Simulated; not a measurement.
# GaAs (zinc blende): bulk modulus from a few volumes

How stiff is zinc blende GaAs under hydrostatic load? Each row relaxes cell and atoms at a set pressure. The phase is followed to these pressures whether or not it stays the stable one.

Calculated with an electronic-structure code, PBEsol, PAW files of the set soft_1, cutoff 600 eV, Fermi–Dirac smearing 0.02 eV, k-mesh 9×9×9, no spin polarisation, no spin-orbit coupling.

The runs at 30 GPa are left out: their cell edges leave the smooth trend of the others, as when the structure changes.

Reference cell, relaxed at zero pressure with PBEsol (F-43m): a = 4.0017 Å, b = 4.0017 Å, c = 4.0017 Å, α = 60.00°, β = 60.00°, γ = 60.00°.

```csv
atom,x,y,z
As,0.7500,0.7500,0.7500
Ga,0.0000,0.0000,0.0000
```

| V (Å³/atom) | V/V0 | P (GPa) | E − E0 (meV/atom) |
| --- | --- | --- | --- |
| 24.2730 | 1.0713 | −4.006 | 21.7 |
| 21.2862 | 0.9395 | 4.999 | 20.2 |
| 20.2658 | 0.8945 | 9.997 | 67.3 |
| 19.4526 | 0.8586 | 14.999 | 130.3 |

V0 = 22.6567 Å³ an atom, where the residual pressure P0 is +0.001 GPa. **Question.** Fit the Birch–Murnaghan law and give the pressure and the energy at V = 18.7781 Å³ an atom, a row left out above.

With the Eulerian strain f = ½[(V0/V)^(2/3) − 1] and F = (P − P0)/[3f(1 + 2f)^(5/2)], the third-order law is the line F = B0 + (3/2) B0 (B′ − 4) f.

| f | F (GPa) |
| --- | --- |
| 0.05350 | 72.48 |
| 0.03859 | 71.70 |
| 0.02124 | 70.70 |
| −0.02245 | 66.74 |

A straight line through the 4 rows: the means are 0.02272 for f and 70.405 for F, Σ(Δx)² = 0.003242 and ΣΔxΔy = 0.2495, so the slope is 0.2495/0.003242 = 76.974 and the intercept 70.405 − (76.974)(0.02272) = 68.656.

Hence B0 = 68.7 GPa and B′ = 4 + (77.0)/(1.5 × 68.7) = 4.75. For the withheld volume f = 0.06667, F = 73.79 GPa and P = 20.18 GPa, an extrapolation past the fitted rows. The run itself gives 20.00 GPa, so the estimate misses by 0.18 GPa, more than the largest misfit of the fitted rows (0.06 GPa).

Integrating the same law gives E − E0 = (9/2) B0 V0 f²[1 + (B′ − 4) f] + P0(V0 − V), with 1 GPa Å³ = 6.2415 meV: 203.9 meV an atom. The run itself gives 203.6 meV, so the estimate misses by 0.3 meV; the fitted rows themselves lie up to 0.3 meV off the law.

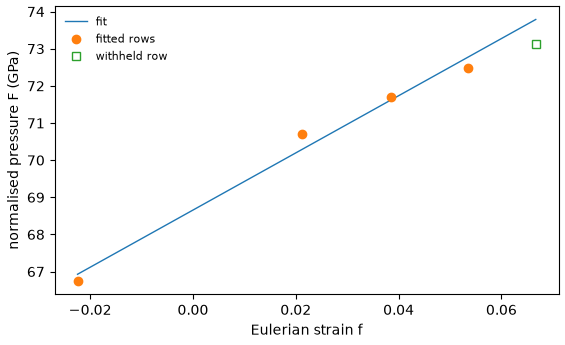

The fitted law, the rows behind it and the withheld row.

Wall times in the study that this comes from, which may hold more runs than are used here (PBEsol, GaAs, 2 atoms, k-mesh 9×9×9, cutoff 600 eV), all on 4 threads of Arm Neoverse V2, shared host:

| run | runs | wall time |
| --- | --- | --- |
| cell relaxation | 2 | 3.7 to 5.8 s each |
| cell relaxation and bands | 5 | 4.9 to 7.8 s each |

[Logs are printed without paths, hosts, clocks, repeated set-up lines and the standing remarks that a program may print on its own settings, such as how far it seeks lower states.]
